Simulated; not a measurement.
**The pair CHN···CS₂: a pair, distance and turn**

Aim: map the energy of the pair CHN···CS₂ over two coordinates, and find its wells, ridges and stiffness.

Method: RKS PBE-D4/def2-SVPD; program: unnamed code.

## 1. The starting structure

6 atoms, charge 0, spin multiplicity 1.

Atoms are counted from 1 here; the program's logs count them from 0.

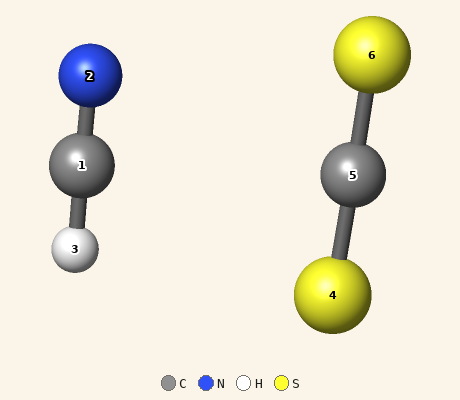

Start geometry, drawn with carbon grey, nitrogen blue, hydrogen white, sulfur yellow; atoms are numbered from 1 in the order of the file.

As a file:

```mol
C2HNS2
  3D, bonds by distance, orders not assigned

  6  4  0  0  0  0  0  0  0  0999 V2000
   -0.1693   -0.0201   -1.7229 C   0  0
   -1.3227   -0.0617   -1.5555 N   0  0
    0.9063    0.0182   -1.8644 H   0  0
    1.7304    0.0768    1.3813 S   0  0
    0.1934    0.0210    1.7215 C   0  0
   -1.3383   -0.0343    2.0399 S   0  0
  1  2  8  0
  1  3  8  0
  4  5  8  0
  5  6  8  0
M  END
```

This geometry comes from a loose relaxation at PBE in a small basis, which is not shown.

## 2. Relaxing the molecule

input.yaml

```yaml
crystal:
  periodic: [false, false, false]
  atoms:
    - { symbol: C, position_ang: [-0.169261, -0.020082, -1.722915] }
    - { symbol: "N", position_ang: [-1.322659, -0.0617, -1.555451] }
    - { symbol: H, position_ang: [0.906344, 0.018232, -1.864416] }
    - { symbol: S, position_ang: [1.730406, 0.076795, 1.381323] }
    - { symbol: C, position_ang: [0.193427, 0.021048, 1.721522] }
    - { symbol: S, position_ang: [-1.338257, -0.034293, 2.039936] }
basis:
  gaussian: { orbitals: def2-SVPD }
hamiltonian:
  xc: pbe
  dispersion: d4
output:
  forces: true
relax:
  f_tol: 0.003
  max_steps: 120
```

Started as:

```console
$ dft run input.yaml --threads 1 --pin off --max-ram 2560MiB --backend cpu --events-out ev --progress --plain --runs-dir out
```

Output, shortened:

```text
Warning: RAYON_NUM_THREADS=1 ignored (pool sized by the plan → 1); use --threads N
[...]
Functional definition: PBE
[...]
1117 factors; their error is unknown
[...]
mean field -25227.36763302 eV, -927.0886607897 hartree, gradient 6.5e-5 eV, S^2 0.000000; 0 other end points of the search recorded, 0 dependent functions left out
[...]
reference -25227.36769020 eV, -927.0886628909 hartree; 26, 26 occupied and 96, 96 virtual orbitals, 1117 factors
relax step   1: F+E_penalty+E_count = -25227.52257978 eV  Δ(F+E_penalty+E_count) = +0.000e0 eV  max|allowed force component| = 6.717e-3 eV/Å  Δτ_max = 0.0000 Å  (28 SCF iters, accepted)
[...]
relax step   3: F+E_penalty+E_count = -25227.52258460 eV  Δ(F+E_penalty+E_count) = -3.059e-6 eV  max|allowed force component| = 5.392e-3 eV/Å  Δτ_max = 0.0017 Å  (24 SCF iters, accepted)
[...]
relax step   4: F+E_penalty+E_count = -25227.52258514 eV  Δ(F+E_penalty+E_count) = -5.387e-7 eV  max|allowed force component| = 1.736e-3 eV/Å  Δτ_max = 0.0026 Å  (22 SCF iters, accepted)
1117 factors; their error is unknown
[...]
mean field -25227.36750501 eV, -927.0886560852 hartree, gradient 6.5e-5 eV, S^2 0.000000; 1 other end points of the search recorded, 0 dependent functions left out
[...]
reference -25227.36756219 eV, -927.0886581865 hartree; 26, 26 occupied and 96, 96 virtual orbitals, 1117 factors
Total energy: -25227.52264232 eV, -927.0943572761 hartree
Atom 0 at    -0.169773    -0.020298    -1.721897 Å, force    -0.001214     0.000158    -0.000062 eV/Å
Atom 1 at    -1.323320    -0.062479    -1.555632 Å, force    -0.000654    -0.000120    -0.000192 eV/Å
Atom 2 at     0.906104     0.019265    -1.859540 Å, force     0.001736    -0.000049    -0.000326 eV/Å
Atom 3 at     1.730891     0.076074     1.379652 Å, force     0.001716     0.000207     0.000010 eV/Å
Atom 4 at     0.193978     0.021205     1.720049 Å, force    -0.000845    -0.000307     0.000042 eV/Å
Atom 5 at    -1.337880    -0.033767     2.037367 Å, force    -0.000740     0.000111     0.000530 eV/Å
Dipole moment:     0.490468     0.018175    -0.043584 e Å
```

It took 17 s on 1 thread of Arm Neoverse V1, shared host; peak memory 0.15 GiB.

The steps of the relaxation:

| step | energy from step 1 (eV) | largest force component (eV/Å) |
| --- | --- | --- |
| 1 | 0.0000 | 0.0067 |
| 2 | 0.0000 | 0.0055 |
| 3 | 0.0000 | 0.0054 |
| 4 | 0.0000 | 0.0017 |

Close pairs (by a distance rule), those that changed most:

| bond | before (Å) | after (Å) | change (Å) |
| --- | --- | --- | --- |
| C1–H3 | 1.086 | 1.085 | -0.000 |
| C5–S6 | 1.565 | 1.565 | -0.000 |
| S4–C5 | 1.575 | 1.575 | -0.000 |
| C1–N2 | 1.166 | 1.166 | -0.000 |

## 3. Reference: CS2 by itself, as typed

input.yaml

```yaml
crystal:
  periodic: [false, false, false]
  atoms:
    - { symbol: S, position_ang: [1.730891, 0.076074, 1.379652] }
    - { symbol: C, position_ang: [0.193978, 0.021205, 1.720049] }
    - { symbol: S, position_ang: [-1.33788, -0.033767, 2.037367] }
basis:
  gaussian: { orbitals: def2-SVPD }
hamiltonian:
  xc: pbe
  dispersion: d4
output:
  forces: true
```

Started as:

```console
$ dft run input.yaml --threads 1 --pin off --max-ram 2560MiB --backend cpu --events-out ev --progress --plain --runs-dir out
```

Output, shortened:

```text
Warning: RAYON_NUM_THREADS=1 ignored (pool sized by the plan → 1); use --threads N
[...]
Functional definition: PBE
[...]
709 factors; their error is unknown
[...]
mean field -22690.04051343 eV, -833.8436090067 hartree, gradient 1.9e-5 eV, S^2 0.000000; 0 other end points of the search recorded, 0 dependent functions left out
[...]
reference -22690.04055968 eV, -833.8436107064 hartree; 19, 19 occupied and 55, 55 virtual orbitals, 709 factors
Total energy: -22690.11711744 eV, -833.8464241522 hartree
Atom 0 at     1.730891     0.076074     1.379652 Å, force    -0.173169    -0.005800     0.068004 eV/Å
Atom 1 at     0.193978     0.021205     1.720049 Å, force     0.416306     0.014141    -0.148117 eV/Å
Atom 2 at    -1.337880    -0.033767     2.037367 Å, force    -0.243138    -0.008341     0.080113 eV/Å
Dipole moment:    -0.011510    -0.000442     0.000155 e Å
```

Wall time 1.2 s (1 thread of Arm Neoverse V1, shared host); peak memory 0.096 GiB.

## 4. The part CHN alone, at the geometry typed

input.yaml

```yaml
crystal:
  periodic: [false, false, false]
  atoms:
    - { symbol: C, position_ang: [-0.169773, -0.020298, -1.721897] }
    - { symbol: "N", position_ang: [-1.32332, -0.062479, -1.555632] }
    - { symbol: H, position_ang: [0.906104, 0.019265, -1.85954] }
basis:
  gaussian: { orbitals: def2-SVPD }
hamiltonian:
  xc: pbe
  dispersion: d4
output:
  forces: true
```

Started as:

```console
$ dft run input.yaml --threads 1 --pin off --max-ram 2560MiB --backend cpu --events-out ev --progress --plain --runs-dir out
```

Output, shortened:

```text
Warning: RAYON_NUM_THREADS=1 ignored (pool sized by the plan → 1); use --threads N
[...]
Functional definition: PBE
[...]
408 factors; their error is unknown
[...]
mean field -2537.28821534 eV, -93.2436220780 hartree, gradient 4.6e-6 eV, S^2 0.000000; 0 other end points of the search recorded, 0 dependent functions left out
[...]
reference -2537.28823766 eV, -93.2436228982 hartree; 7, 7 occupied and 41, 41 virtual orbitals, 408 factors
Total energy: -2537.30674559 eV, -93.2443030522 hartree
Atom 0 at    -0.169773    -0.020298    -1.721897 Å, force    -0.066951    -0.001874     0.054695 eV/Å
Atom 1 at    -1.323320    -0.062479    -1.555632 Å, force     0.068517     0.002229    -0.031601 eV/Å
Atom 2 at     0.906104     0.019265    -1.859540 Å, force    -0.001566    -0.000354    -0.023094 eV/Å
Dipole moment:     0.608434     0.022304    -0.083354 e Å
```

It took 0.46 s on 1 thread of Arm Neoverse V1, shared host; peak memory 0.074 GiB.

## 5. Plan of the scan

The axes are (1) distance S4···C1: 13 values from 3.057 to 5.057 Å; (2) turn of C1, N2, H3 about its own atom C1: 12 values from −180 to 150 °, periodic.

Nothing else is relaxed (both partners rigid). Energies count from the two partners far apart, frozen as in the relaxed pair, each in its own basis (no counterpoise correction). Points are written as (first, second).

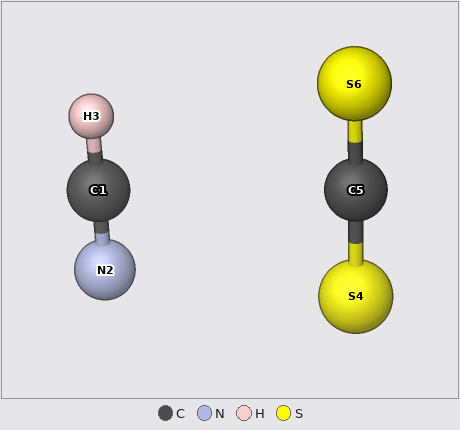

The geometry at (3.644 Å, −180°).

Below, 3 of the grid's runs; all are launched alike.

## 6. Point (3.815 Å, −60°)

input.yaml

```yaml
crystal:
  periodic: [false, false, false]
  atoms:
    - { symbol: C, position_ang: [-0.261767, -0.024962, -1.872014] }
    - { symbol: "N", position_ang: [-0.982124, -0.059641, -2.788516] }
    - { symbol: H, position_ang: [0.395003, 0.006966, -1.008501] }
    - { symbol: S, position_ang: [1.730891, 0.076074, 1.379652] }
    - { symbol: C, position_ang: [0.193978, 0.021205, 1.720049] }
    - { symbol: S, position_ang: [-1.33788, -0.033767, 2.037367] }
basis:
  gaussian: { orbitals: def2-SVPD }
hamiltonian:
  xc: pbe
  dispersion: d4
output:
  forces: true
```

Started as:

```console
$ dft run input.yaml --threads 1 --pin off --max-ram 2560MiB --backend cpu --events-out ev --progress --plain --runs-dir out
```

Output, shortened:

```text
Warning: RAYON_NUM_THREADS=1 ignored (pool sized by the plan → 1); use --threads N
[...]
Functional definition: PBE
[...]
1117 factors; their error is unknown
[...]
mean field -25227.38948889 eV, -927.0894639780 hartree, gradient 5.1e-5 eV, S^2 0.000000; 0 other end points of the search recorded, 0 dependent functions left out
[...]
reference -25227.38954511 eV, -927.0894660441 hartree; 26, 26 occupied and 96, 96 virtual orbitals, 1117 factors
Total energy: -25227.52857067 eV, -927.0945751391 hartree
Atom 0 at    -0.261767    -0.024962    -1.872014 Å, force    -0.123806    -0.005139    -0.093046 eV/Å
Atom 1 at    -0.982124    -0.059641    -2.788516 Å, force     0.038428     0.001503     0.020577 eV/Å
Atom 2 at     0.395003     0.006966    -1.008501 Å, force     0.088587     0.003598     0.055548 eV/Å
Atom 3 at     1.730891     0.076074     1.379652 Å, force     0.004450     0.000276    -0.007621 eV/Å
Atom 4 at     0.193978     0.021205     1.720049 Å, force     0.084381     0.002980     0.012380 eV/Å
Atom 5 at    -1.337880    -0.033767     2.037367 Å, force    -0.092041    -0.003217     0.012162 eV/Å
Dipole moment:     0.320237     0.017082     0.612245 e Å
```

It took 3.5 s on 1 thread of Arm Neoverse V1, shared host; peak memory 0.14 GiB.

That is −10 kJ/mol from the zero.

## 7. Point (3.644 Å, −180°)

input.yaml

```yaml
crystal:
  periodic: [false, false, false]
  atoms:
    - { symbol: C, position_ang: [-0.17245, -0.020433, -1.726265] }
    - { symbol: "N", position_ang: [0.981115, 0.021256, -1.892525] }
    - { symbol: H, position_ang: [-1.24835, -0.059377, -1.588627] }
    - { symbol: S, position_ang: [1.730891, 0.076074, 1.379652] }
    - { symbol: C, position_ang: [0.193978, 0.021205, 1.720049] }
    - { symbol: S, position_ang: [-1.33788, -0.033767, 2.037367] }
basis:
  gaussian: { orbitals: def2-SVPD }
hamiltonian:
  xc: pbe
  dispersion: d4
output:
  forces: true
```

Started as:

```console
$ dft run input.yaml --threads 1 --pin off --max-ram 2560MiB --backend cpu --events-out ev --progress --plain --runs-dir out
```

Output, shortened:

```text
Warning: RAYON_NUM_THREADS=1 ignored (pool sized by the plan → 1); use --threads N
[...]
Functional definition: PBE
[...]
1117 factors; their error is unknown
[...]
mean field -25227.34747440 eV, -927.0879199738 hartree, gradient 5.8e-5 eV, S^2 0.000000; 0 other end points of the search recorded, 0 dependent functions left out
[...]
reference -25227.34753101 eV, -927.0879220543 hartree; 26, 26 occupied and 96, 96 virtual orbitals, 1117 factors
Total energy: -25227.50212371 eV, -927.0936032313 hartree
Atom 0 at    -0.172450    -0.020433    -1.726265 Å, force     0.003547    -0.000724    -0.130204 eV/Å
Atom 1 at     0.981115     0.021256    -1.892525 Å, force    -0.035133    -0.001235     0.021659 eV/Å
Atom 2 at    -1.248350    -0.059377    -1.588627 Å, force    -0.008271     0.000052     0.058257 eV/Å
Atom 3 at     1.730891     0.076074     1.379652 Å, force    -0.396765    -0.013541     0.147623 eV/Å
Atom 4 at     0.193978     0.021205     1.720049 Å, force     0.886318     0.031808    -0.145117 eV/Å
Atom 5 at    -1.337880    -0.033767     2.037367 Å, force    -0.449696    -0.016360     0.047781 eV/Å
Dipole moment:    -0.507224    -0.018386     0.064106 e Å
```

Wall time 3.4 s (1 thread of Arm Neoverse V1, shared host); peak memory 0.15 GiB.

That is −8 kJ/mol from the zero.

## 8. The run at (3.344 Å, −30°)

input.yaml

```yaml
crystal:
  periodic: [false, false, false]
  atoms:
    - { symbol: C, position_ang: [-0.015753, -0.012488, -1.470564] }
    - { symbol: "N", position_ang: [-1.097653, -0.056826, -1.903714] }
    - { symbol: H, position_ang: [0.984593, 0.028739, -1.051481] }
    - { symbol: S, position_ang: [1.730891, 0.076074, 1.379652] }
    - { symbol: C, position_ang: [0.193978, 0.021205, 1.720049] }
    - { symbol: S, position_ang: [-1.33788, -0.033767, 2.037367] }
basis:
  gaussian: { orbitals: def2-SVPD }
hamiltonian:
  xc: pbe
  dispersion: d4
output:
  forces: true
```

Started as:

```console
$ dft run input.yaml --threads 1 --pin off --max-ram 2560MiB --backend cpu --events-out ev --progress --plain --runs-dir out
```

Output, shortened:

```text
Warning: RAYON_NUM_THREADS=1 ignored (pool sized by the plan → 1); use --threads N
[...]
Functional definition: PBE
[...]
1117 factors; their error is unknown
[...]
mean field -25227.32270997 eV, -927.0870098979 hartree, gradient 5.8e-5 eV, S^2 0.000000; 0 other end points of the search recorded, 0 dependent functions left out
[...]
reference -25227.32276605 eV, -927.0870119587 hartree; 26, 26 occupied and 96, 96 virtual orbitals, 1117 factors
Total energy: -25227.48240221 eV, -927.0928784796 hartree
Atom 0 at    -0.015753    -0.012488    -1.470564 Å, force    -0.115557    -0.006465    -0.292188 eV/Å
Atom 1 at    -1.097653    -0.056826    -1.903714 Å, force    -0.020760    -0.000599     0.036353 eV/Å
Atom 2 at     0.984593     0.028739    -1.051481 Å, force     0.027392     0.000924     0.001782 eV/Å
Atom 3 at     1.730891     0.076074     1.379652 Å, force     0.136027     0.006739     0.184701 eV/Å
Atom 4 at     0.193978     0.021205     1.720049 Å, force    -0.075344    -0.002352     0.093771 eV/Å
Atom 5 at    -1.337880    -0.033767     2.037367 Å, force     0.048242     0.001753    -0.024419 eV/Å
Dipole moment:     0.447093     0.019681     0.344960 e Å
```

Wall time 3.3 s (1 thread of Arm Neoverse V1, shared host); peak memory 0.14 GiB.

That is −6 kJ/mol from the zero.

## 9. The map

156 points were computed. Energies in kJ/mol, from the two partners far apart, frozen as in the relaxed pair, each in its own basis (no counterpoise correction):

```csv
"turn of C1, N2, H3 about its own atom C1 (°) ↓, distance S4···C1 (Å) →",3.057,3.118,3.219,3.344,3.486,3.644,3.815,3.997,4.190,4.394,4.606,4.827,5.057
150,81,67,47,29,15,4,−2,−5,−6,−6,−6,−5,−4
120,347,306,241,172,112,65,33,13,2,−4,−6,−6,−5
90,358,318,252,180,118,69,35,13,1,−4,−7,−7,−6
60,220,189,145,101,64,35,16,4,−2,−5,−6,−6,−5
30,59,46,29,15,4,−2,−6,−7,−7,−7,−6,−5,−4
0,2,−1,−5,−8,−9,−10,−9,−8,−7,−6,−5,−4,−4
−30,9,4,−1,−6,−8,−9,−9,−9,−8,−6,−5,−4,−4
−60,25,17,7,−1,−6,−9,−10,−10,−9,−8,−6,−5,−4
−90,34,25,14,5,−2,−6,−8,−9,−8,−7,−6,−5,−4
−120,16,10,3,−3,−7,−9,−9,−9,−8,−7,−6,−5,−4
−150,3,0,−4,−7,−9,−9,−9,−8,−7,−6,−5,−4,−3
−180,14,9,3,−2,−6,−8,−8,−8,−7,−6,−5,−4,−3
```

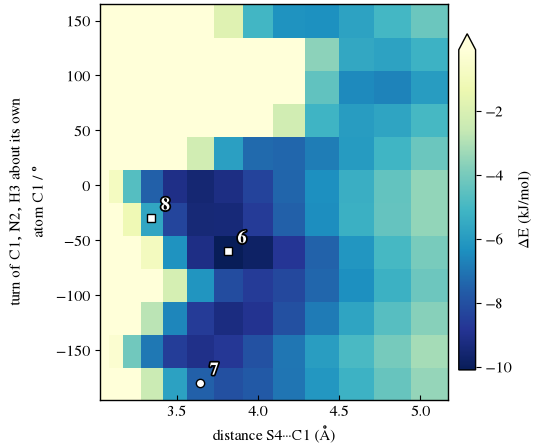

The map; numbers mark the steps of this session that print a point's run. The picture shows one coloured cell a grid point, one colour for all values above the top of the scale.

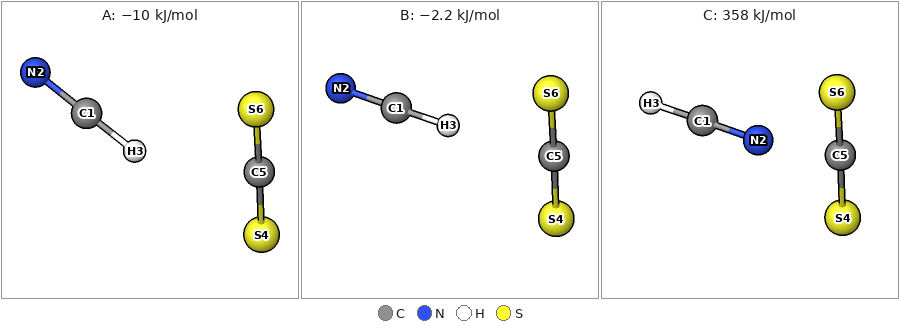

Structures on the grid, at one scale: A at (3.815 Å, −60°); B at (3.486 Å, −90°); C at (3.057 Å, 90°).

The dipole moment (D) at each point:

```csv
"turn of C1, N2, H3 about its own atom C1 (°) ↓, distance S4···C1 (Å) →",3.057,3.118,3.219,3.344,3.486,3.644,3.815,3.997,4.190,4.394,4.606,4.827,5.057
150,2.16,2.22,2.31,2.40,2.49,2.57,2.64,2.70,2.75,2.79,2.82,2.85,2.88
120,3.64,3.72,3.74,3.69,3.60,3.50,3.41,3.34,3.29,3.25,3.21,3.19,3.17
90,3.85,3.93,3.90,3.78,3.66,3.56,3.49,3.45,3.41,3.37,3.34,3.30,3.27
60,4.13,3.97,3.76,3.57,3.42,3.32,3.24,3.19,3.14,3.10,3.07,3.04,3.02
30,2.33,2.35,2.38,2.42,2.46,2.50,2.54,2.58,2.61,2.64,2.66,2.69,2.71
0,2.19,2.21,2.25,2.28,2.32,2.37,2.41,2.46,2.50,2.54,2.58,2.61,2.64
−30,2.70,2.71,2.71,2.71,2.72,2.73,2.74,2.75,2.76,2.78,2.79,2.81,2.82
−60,3.69,3.65,3.59,3.52,3.45,3.38,3.32,3.27,3.22,3.18,3.15,3.12,3.09
−90,3.95,3.91,3.84,3.76,3.68,3.60,3.52,3.45,3.39,3.34,3.29,3.25,3.21
−120,3.62,3.58,3.52,3.46,3.40,3.33,3.27,3.22,3.18,3.14,3.10,3.07,3.05
−150,2.83,2.82,2.80,2.79,2.78,2.77,2.77,2.78,2.78,2.79,2.80,2.81,2.82
−180,2.22,2.25,2.30,2.35,2.41,2.46,2.51,2.55,2.60,2.64,2.68,2.71,2.74
```

The largest force on an atom (eV/Å) at each point:

| turn of C1, N2, H3 about its own atom C1 (°) ↓, distance S4···C1 (Å) → | 3.057 | 3.118 | 3.219 | 3.344 | 3.486 | 3.644 | 3.815 | 3.997 | 4.190 | 4.394 | 4.606 | 4.827 | 5.057 |
| --- | --- | --- | --- | --- | --- | --- | --- | --- | --- | --- | --- | --- | --- |
| 150 | 2.3 | 2.0 | 1.7 | 1.3 | 1.2 | 1.0 | 0.9 | 0.9 | 0.8 | 0.8 | 0.7 | 0.7 | 0.6 |
| 120 | 7.6 | 7.3 | 6.3 | 5.0 | 3.6 | 2.4 | 1.5 | 1.0 | 0.8 | 0.8 | 0.7 | 0.6 | 0.6 |
| 90 | 7.7 | 6.6 | 5.5 | 4.5 | 3.4 | 2.4 | 1.5 | 0.9 | 0.5 | 0.4 | 0.4 | 0.4 | 0.4 |
| 60 | 5.2 | 4.8 | 4.1 | 3.2 | 2.3 | 1.6 | 1.0 | 0.6 | 0.3 | 0.2 | 0.2 | 0.2 | 0.2 |
| 30 | 2.3 | 1.9 | 1.4 | 1.0 | 0.6 | 0.4 | 0.2 | 0.1 | 0.1 | 0.2 | 0.2 | 0.2 | 0.3 |
| 0 | 0.4 | 0.3 | 0.2 | 0.1 | 0.1 | 0.0 | 0.1 | 0.1 | 0.1 | 0.2 | 0.2 | 0.2 | 0.3 |
| −30 | 0.7 | 0.6 | 0.5 | 0.3 | 0.2 | 0.1 | 0.1 | 0.1 | 0.2 | 0.2 | 0.2 | 0.3 | 0.3 |
| −60 | 1.1 | 0.9 | 0.7 | 0.5 | 0.3 | 0.2 | 0.2 | 0.1 | 0.2 | 0.3 | 0.3 | 0.3 | 0.4 |
| −90 | 0.9 | 0.8 | 0.6 | 0.5 | 0.4 | 0.4 | 0.4 | 0.4 | 0.4 | 0.5 | 0.5 | 0.5 | 0.5 |
| −120 | 1.1 | 1.0 | 0.9 | 0.8 | 0.7 | 0.7 | 0.7 | 0.7 | 0.6 | 0.6 | 0.6 | 0.6 | 0.6 |
| −150 | 1.1 | 1.0 | 1.0 | 0.9 | 0.8 | 0.8 | 0.8 | 0.7 | 0.7 | 0.7 | 0.7 | 0.6 | 0.6 |
| −180 | 1.3 | 1.2 | 1.1 | 1.0 | 1.0 | 0.9 | 0.8 | 0.8 | 0.7 | 0.7 | 0.7 | 0.6 | 0.6 |

## 10. Outcome

| quantity | value |
| --- | --- |
| lowest point | (3.815 Å, −60°), −10 kJ/mol |
| highest computed point | (3.057 Å, 90°), 369 kJ/mol above the lowest |
| dipole moment (D) | 2.16 at (3.057 Å, 150°) to 4.13 at (3.057 Å, 60°); 3.32 at the lowest point |
| largest force on an atom (eV/Å) | 0.0 at (3.644 Å, 0°) to 7.7 at (3.057 Å, 90°); 0.2 at the lowest point |
| time for the whole task | 13 min on 1 thread, shared host |

**Reading.** The lowest computed point is at (3.815 Å, −60°), −10 kJ/mol from the two partners far apart, frozen as in the relaxed pair, each in its own basis (no counterpoise correction). The grid is coarse, so the lowest point of the scanned range may lie between grid points; coordinates that were held can hide deeper minima. The highest computed point, (3.057 Å, 90°), lies 369 kJ/mol above the lowest. Between some neighbouring points the energy changes steeply, from close contacts of the rigid frames or a change of state; the map doesn't tell which. No counterpoise correction was made, so wells between separate parts tend to come out somewhat too deep.
